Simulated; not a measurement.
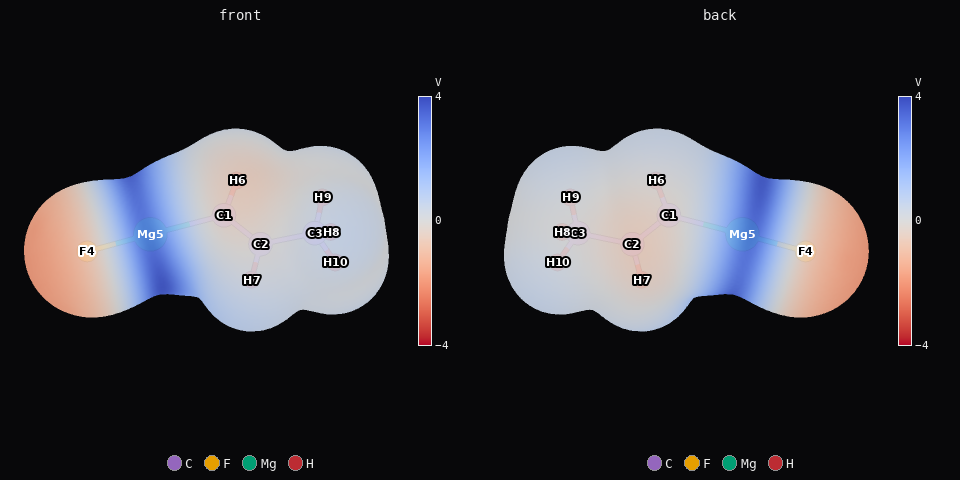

The picture shows: C3H5FMg. The electrostatic potential painted on the density surface at 0.001 e/bohr³, seen from the front and from behind; the colour scale runs from red (negative) to blue (positive).

Geometry: PBE-D3(BJ)/def2-SVP.

Computed with isolated molecule in a Gaussian basis; Kohn-Sham density functional theory, functional PBE0.

| atom | x (Å) | y (Å) | z (Å) |
| --- | --- | --- | --- |
| C | -0.1249 | 1.5686 | 0.0746 |
| C | -0.7270 | 0.7488 | 0.9734 |
| C | -0.0421 | -0.2547 | 1.8593 |
| F | -2.0984 | 4.0651 | -2.0884 |
| Mg | -1.1747 | 2.9143 | -1.0932 |
| H | 0.9796 | 1.4606 | 0.0142 |
| H | -1.8292 | 0.7832 | 1.1059 |
| H | -0.2380 | -0.0424 | 2.9333 |
| H | 1.0548 | -0.2598 | 1.6996 |
| H | -0.4269 | -1.2817 | 1.6754 |

### Which sites attract a positive test charge, and which a negative one?

A positive charge is drawn to the negative regions and a negative charge to the positive ones. The most negative region (about −1.9 V) lies over F4, the most positive (about +3.6 V) over Mg5.

The run behind this (10 atoms in its input) took 7.8 s of wall time on 2 threads of Arm Neoverse V1. Command: `dft run input.yaml --threads 2 --pin off --max-ram 4350MiB --events-out events.jsonl --progress --plain --runs-dir runs`. The host was shared, and the program was a development build.
